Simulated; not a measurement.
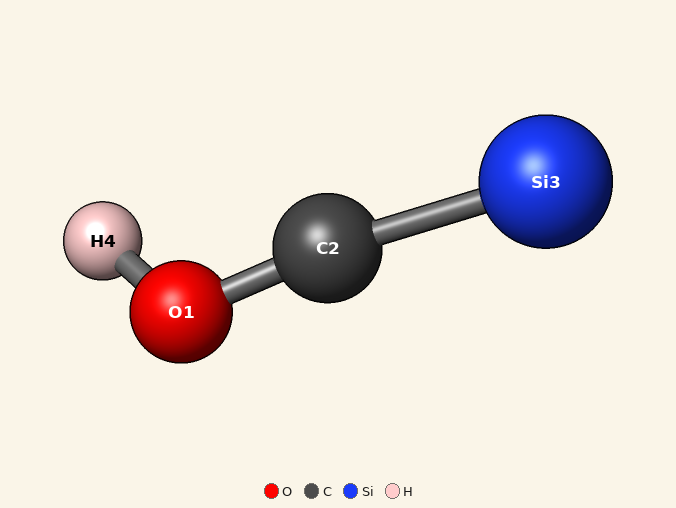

The atoms are numbered. State: charge +1, singlet. Computed geometry: PBE0-D4/def2-TZVP optimisation. No frequency run is at hand to confirm it as a minimum.

Give these bond angles: C2–O1–H4, O1–C2–Si3.

```tsv
angle	degrees
C2–O1–H4	116.0
O1–C2–Si3	172.3
```

The PBE0-D4/def2-TZVP run behind this (4 atoms in its input) took 8 s (wall time) on 2 threads of Arm Neoverse V2. The host was shared, and the program was a development build.
